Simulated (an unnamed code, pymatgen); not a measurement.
**Powder pattern of CrSeS**

Space group R3m (no. 160), a = 3.1272 Å, c = 21.5445 Å.

```
site  atom    x    y       z
  3a    Se    0    0  0.2621
  3a    Cr    0    0  0.0037
  3a     S  1/3  2/3  0.0698
```

The structure is made up (other elements in a known structure type) and was relaxed with DFT (PBE) in that symmetry; it need not be stable.

Give the powder pattern for Cu Kα1 X-rays, λ = 1.54056 Å, 2θ from 0° to 60° (lines of intensity 1 or more; no thermal factor).

| 2θ (°) | d (Å) | I | hkl |
| --- | --- | --- | --- |
| 12.315 | 7.1815 | 100.0 | 003 |
| 24.774 | 3.5908 | 5.6 | 006 |
| 33.316 | 2.6871 | 33.8 | 101 |
| 34.108 | 2.6265 | 5.5 | 012 |
| 37.127 | 2.4196 | 26.6 | 104 |
| 37.541 | 2.3938 | 2.2 | 009 |
| 39.259 | 2.2929 | 20.8 | 015 |
| 44.526 | 2.0332 | 27.4 | 107 |
| 47.578 | 1.9096 | 26.1 | 018 |
| 50.813 | 1.7954 | 5.1 | 0 0 12 |
| 54.370 | 1.6860 | 1.4 | 1 0 10 |
| 58.071 | 1.5871 | 4.6 | 0 1 11 |
| 59.027 | 1.5636 | 15.8 | 110 |

The strongest lines are 003 at 12.31°, 101 at 33.32° and 107 at 44.53°. Calculated with pymatgen: kinematic powder X-ray diffraction, neutral independent atoms without anomalous dispersion, Lorentz-polarisation factor of an unpolarised beam without monochromator. In this Laue class inequivalent planes fall at the same angle; a line is named by one strong member, which may differ between radiations.

Intensity goes as |F|² × multiplicity × Lorentz-polarisation factor, with F = Σ f exp(−B s²) × Σ exp 2πi(hx + ky + lz) over the elements, s = sin θ/λ (f in electrons):

| hkl | s (Å⁻¹) | Se: f·T × phase sum | Cr: f·T × phase sum | S: f·T × phase sum | abs F | m | LP | I |
| --- | --- | --- | --- | --- | --- | --- | --- | --- |
| 003 | 0.070 | 32.66 × (0.68-2.92i) | 22.78 × (2.99+0.21i) | 15.04 × (0.75+2.90i) | 111.9 | 2 | 170.9 | 100.0 |
| 1 0 10 | 0.297 | 23.38 × (-2.18-2.06i) | 15.03 × (2.92+0.69i) | 9.08 × (2.94+0.60i) | 37.9 | 6 | 7.2 | 1.5 |
| 018 | 0.262 | 24.58 × (2.47+1.71i) | 16.13 × (2.95+0.55i) | 9.70 × (0.46+2.96i) | 138.0 | 6 | 9.8 | 26.1 |

For 003, |F| is 53 % of what all atoms in phase would give; for 1 0 10 it is 27 %.

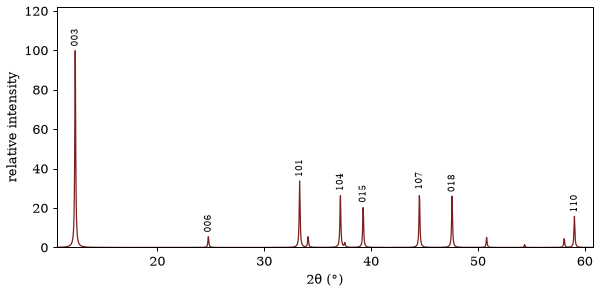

The lines, drawn with a common width; the strongest carry their indices.

Run times and hardware (CrSeS), all on 4 threads of Arm Neoverse V1, shared host:

| program | run | level | atoms | k-mesh | cutoff | wall time |
| --- | --- | --- | --- | --- | --- | --- |
| pymatgen | X-ray powder pattern | – | – | – | – | 1.2 s |
| unnamed code | cell relaxation | PBE, spin-polarised | 3 | 9×9×9 | 420 eV | 2.1 min |

[Logs are printed without paths, hosts, clocks, repeated set-up lines and the standing remarks that a program may print on its own settings, such as how far it seeks lower states.]

[A formula made up here can match a known compound.]
